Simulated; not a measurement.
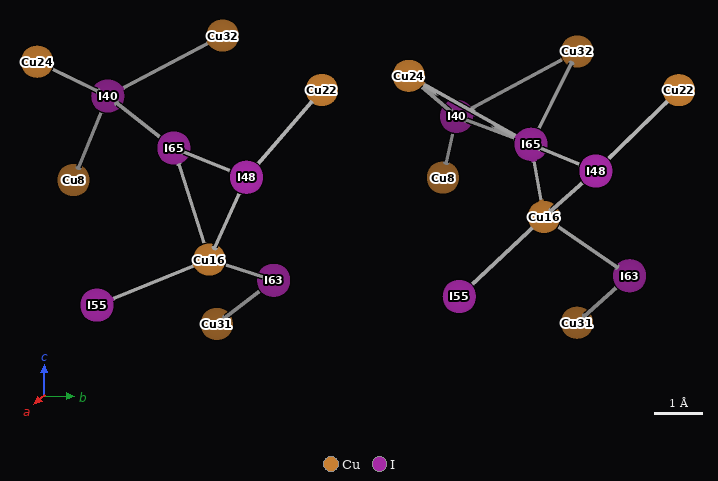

Two geometries of a defect cell of composition Cu32I33 (cell charge +1), drawn at one scale. One is the start of a relaxation, the other its converged end. A ball-and-stick model of the atoms within 4.2 Å of the atom that moves most (axes of the cell of the calculation (origin shifted)), seen slightly off an axis.

The calculation used an electronic-structure code, DFT, PBEsol, PAW, plane waves. Set-up: plane-wave cutoff 420 eV; k-point mesh 1 × 1 × 1; mesh shifted by (0.25, 0.25, 0.25); no spin polarisation; atoms relaxed in a fixed cell; force threshold 0.03 eV/Å; at most 80 steps.

Which of the two is the end point?

Answer. The left one is the relaxed one. Over 10 accepted moves (11 points after the start) the energy falls by 29.308 eV per cell of the calculation. The largest force component goes from 58 to 0.016 eV/Å. 1 step only repeated the SCF at the same geometry. The largest move is that of Cu16, 1.26 Å along [1 1 −1]. By element the largest moves are Cu 1.26 Å, I 0.70 Å. The cell doesn't change. Among the contacts that change: Cu16–I65 1.565 → 2.582 Å, Cu8–I40 1.557 → 2.558 Å, Cu32–I65 2.957 → 3.415 Å, Cu24–I65 2.966 → 3.422 Å. Bond angles that change, for instance: I63–Cu16–I65 124.5° → 94.4°, I55–Cu16–I65 122.5° → 94.5°, Cu16–I65–I40 108.8° → 136.5°.

Limits of the set-up: the cell is charged, on a uniform background, and energies carry no finite-size correction.

The PBEsol relaxation behind this (65 atoms in its input) took 34 s of wall time on one NVIDIA GB300 GPU, with 8 threads of Arm Neoverse V2. The command was `dft run in.yaml --threads 8 --pin off --max-ram 118750MiB --runs-dir r --events-out ev --progress --plain --backend cuda --devices 0,`. The host was shared with other jobs. The program was a development build.
